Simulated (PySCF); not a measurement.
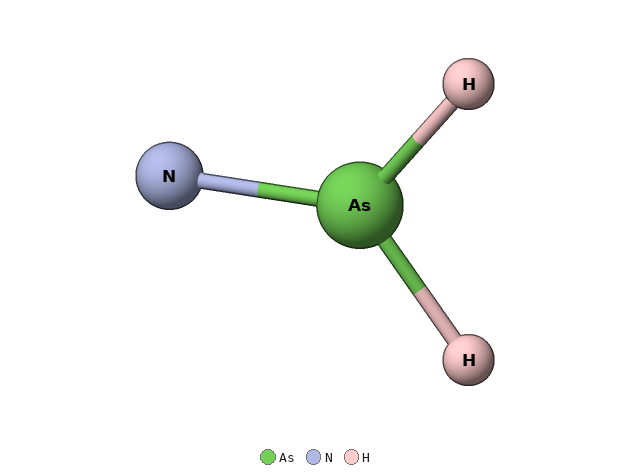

Computed geometry: PBE0/def2-TZVP optimisation. Level of theory: RKS-based PBE0, As def2-TZVP, N def2-TZVP, H def2-TZVP; non-relativistic; density fitting (PySCF 2.14.0).

Q: What is the HOMO–LUMO gap?

A: 4.28 eV.

Q: Give the dipole moment at this level.

A: 4.12 D.

Q: Give the HOMO energy (Kohn–Sham orbital) at this level.

A: −6.90 eV.

Q: What is the mean static polarisability?

A: 36.2 bohr³.

The PySCF run behind this (4 atoms in its input) needed 14 s (wall time) on 4 threads (processor not recorded).
